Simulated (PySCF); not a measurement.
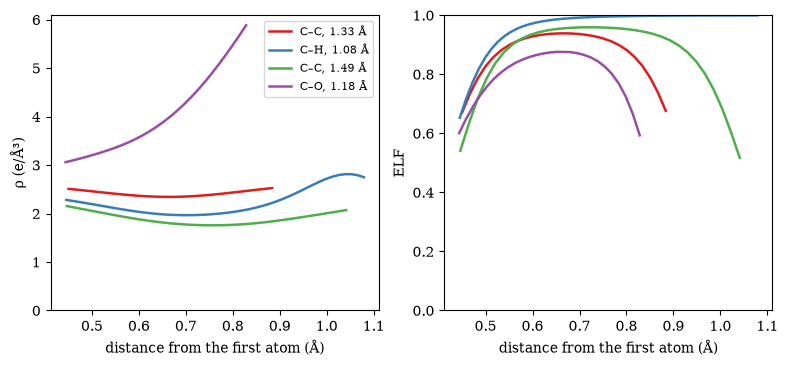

C7H12O (charge +1, doublet). Electron density and ELF along straight lines between neighbouring atoms. The curves leave out the atomic cores.

Geometry: GFN2-xTB.

These are results of PySCF 2.14.0, density-fitted response routines, UKS B3LYP, pcH-1 on C H O, non-relativistic, mean-field spin-orbit, GIAO, not measurements.

Input file:

```
{"job": {"kind": "epr", "basis": "pcH-1"}, "charge": 1, "multiplicity": 2}
C     -3.031613     0.849563     0.560496
C     -2.145941     0.038769    -0.020029
C     -0.860747     0.484229    -0.621747
C      0.301288    -0.246284     0.068492
C      0.408763    -1.719654    -0.279653
C      1.611705     0.395483    -0.501526
C      2.621646     0.647199     0.569025
O      1.729540     0.613117    -1.658427
H     -2.818682     1.885811     0.774802
H     -4.021005     0.508627     0.823338
H     -2.347938    -1.023248    -0.099737
H     -0.820062     0.245899    -1.689917
H     -0.762808     1.566763    -0.519668
H      0.255823    -0.105178     1.150914
H      1.302128    -2.172261     0.147599
H      0.418948    -1.871865    -1.356840
H     -0.441444    -2.254878     0.145258
H      3.569997     0.913409     0.104072
H      2.746144    -0.221325     1.211911
H      2.279110     1.476502     1.188601
```

Command:

```sh
OMP_NUM_THREADS=1 python probes_run.py task.json out
```

What can be read from the curves?

Answer. C–C (1.33 Å): the density is about 2.3 e/Å³ at the midpoint; the ELF peaks at about 0.95 between the atoms (a short, multiple covalent bond).
C–H (1.08 Å): the density is about 2.1 e/Å³ at the midpoint; the ELF climbs to about 1 towards the hydrogen, as it does in any bond to H; an ordinary covalent bond to hydrogen.
C–C (1.49 Å): the density is about 1.8 e/Å³ at the midpoint; the ELF peaks at about 0.95 between the atoms; a shared electron pair.
C–O (1.18 Å): ρ at the midpoint is about 3.5 e/Å³; the ELF peaks at about 0.90 between the atoms: a short, multiple covalent bond.

Run time: the PySCF run behind this (20 atoms in its input) took 1.7 min of wall time on one thread of Arm Neoverse V1, with a peak memory of 1.1 GiB. The host was shared with other jobs, which can slow a run.
